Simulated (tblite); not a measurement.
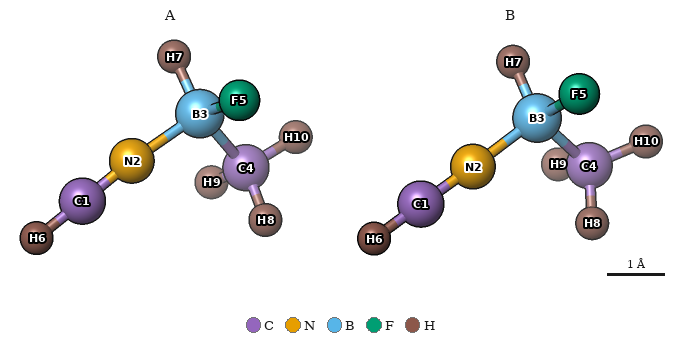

Two geometries of C2H5BFN, drawn at one scale. One is the start of a relaxation, the other its converged end. The picture is a ball-and-stick view, seen at a tilt.

Method: GFN2-xTB geometry optimisation, gas phase (tblite 0.8.0). 

Which geometry has the lower energy?

Answer. Structure A is the relaxed one. Over 58 geometry steps the energy falls by 6.49 kcal/mol. H9 moves most after the best rigid fit: 0.36 Å. Largest moves by element: H 0.36 Å, F 0.14 Å, B 0.11 Å, N 0.10 Å, C 0.10 Å. Among the contacts that change: B3–F5 1.445 → 1.391 Å, B3–C4 1.590 → 1.634 Å, C4–H9 1.129 → 1.087 Å, C1–N2 1.173 → 1.144 Å. Bond angles that change, for instance: B3–C4–H9 104.8° → 112.0°, F5–B3–H7 105.8° → 112.0°, B3–C4–H10 114.8° → 108.7°. Cost: 0.3 s on 1 thread of Arm Neoverse N1, with other jobs on the host.
